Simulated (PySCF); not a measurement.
C3H11BNP (SMILES CB(P)N(C)C)

Input file:

```
{"job": {"kind": "uv", "xc": "CAM-B3LYP", "basis": "def2-SVPD", "nstates": 8, "ntriplets": 3}, "charge": 0, "multiplicity": 1}
C      1.302482     1.557975     0.205519
B      0.699876     0.161719    -0.264534
P      1.804595    -1.052481    -1.289009
N     -0.614798    -0.185257    -0.000627
C     -1.247452    -1.401034    -0.463613
C     -1.532882     0.608972     0.788251
H      2.293814     1.736129    -0.207221
H      1.398149     1.605999     1.290328
H      0.675769     2.396692    -0.095810
H      3.025528    -0.599348    -0.821987
H      1.773491    -2.096506    -0.377668
H     -0.590016    -1.928506    -1.153142
H     -2.180004    -1.164301    -0.983773
H     -1.481886    -2.060338     0.378648
H     -1.041915     1.503187     1.156628
H     -1.893424     0.027325     1.642247
H     -2.398328     0.901804     0.185852
```

Launched as:

```sh
OMP_NUM_THREADS=1 python probes_run.py task.json out
```

Geometry: GFN2-xTB.

Computed with CAM-B3LYP/def2-SVPD, SCF density, gas phase (PySCF 2.14.0).

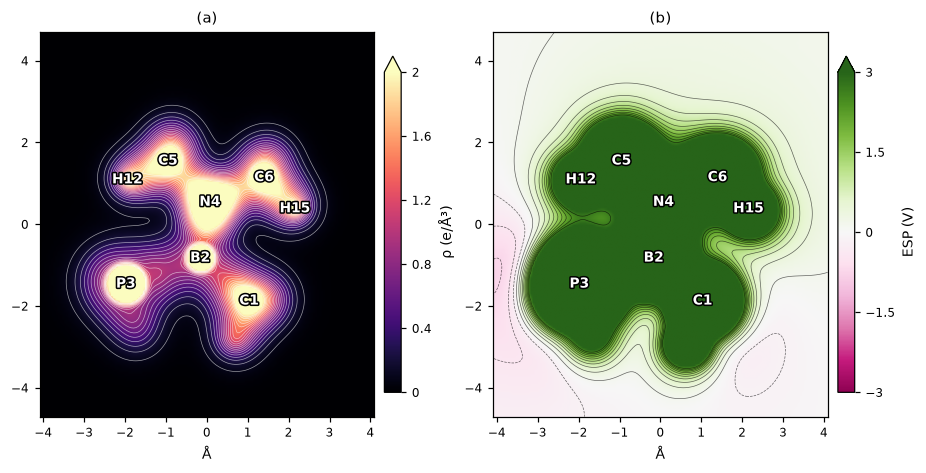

Figure 1. (a) electron density; (b) molecular electrostatic potential on the plane of atoms N4, C6 and H15.

Q: Describe what can be read from this map.

A:
- The plane passes through C, B, P, N and H nuclei.
- B–N (1.39 Å): ρ at the midpoint is about 2 e/Å³.
- C–N (1.45 Å): ρ is about 2 e/Å³ halfway.
- C–B (1.59 Å): ρ is about 1.4 e/Å³ halfway.
- B–P (1.94 Å): ρ at the midpoint is about 0.99 e/Å³.
- C–H (1.08 Å): the density is about 2 e/Å³ at the midpoint.
- In this plane, outside the dense part of the molecule, the potential is most negative (−0.8 V) near P3.

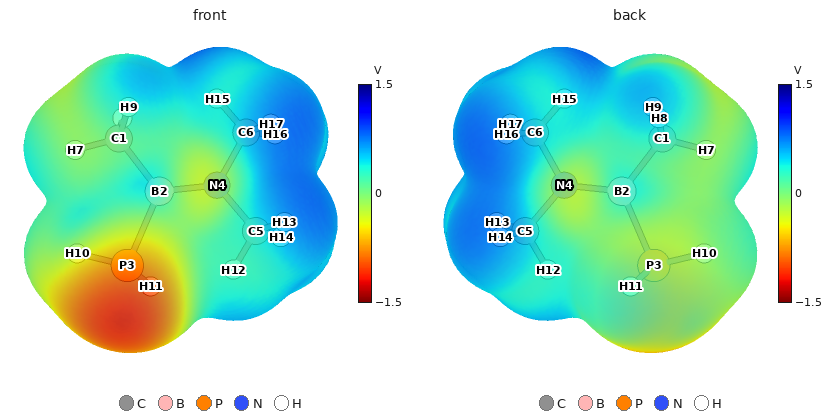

Figure 2. The electrostatic potential painted on the density surface at 0.002 e/bohr³, seen from the front and from behind; red is negative and blue positive.

Q: Where is the surface potential most negative and most positive?

A: The most negative region (about −1.2 V) lies over P3, the most positive (about +0.8 V) over the H atoms.

Q: How polar is the molecule by this calculation?

A: Its dipole moment is 2.40 D.

Run time: the TDDFT CAM-B3LYP/def2-SVPD run behind this (17 atoms in its input) took 99 s of wall time on one thread of Intel Xeon at 2.7 GHz, with a peak memory of 0.97 GiB. The host was shared, so the time is rough.
